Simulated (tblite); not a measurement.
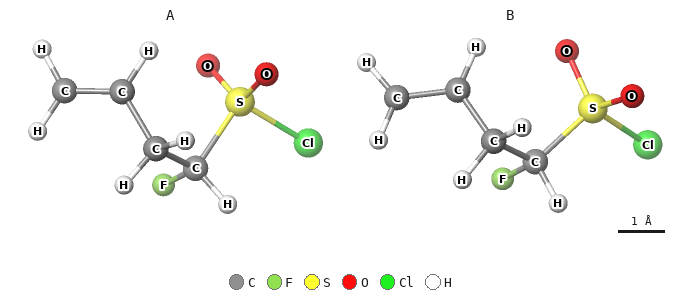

Two geometries of C₄H₆ClFO₂S, drawn at one scale. One is the start of a relaxation, the other its converged end. A ball-and-stick model, seen at a tilt.

Theory: GFN2-xTB geometry optimisation, gas phase in tblite 0.8.0. 

Q: Which one is relaxed?

A: Structure A is the relaxed one. After 130 geometry steps the energy has fallen by 0.867 eV. The atom that moves furthest after the best rigid fit is an O atom (0.77 Å). By element the largest moves are O 0.77 Å, H 0.69 Å, S 0.34 Å, Cl 0.34 Å, C 0.26 Å, F 0.16 Å. Some distances before and after: O–S 1.514 → 1.426 Å, C–S 1.768 → 1.846 Å, Cl–S 2.074 → 2.031 Å, C–H 1.134 → 1.091 Å. Among the angles between lasting bonds that change: C–C–H 125.2° → 115.0°, C–C–H 106.9° → 114.8°, O–S–O 111.7° → 119.6°. Groups turn about C–S by about 20°.
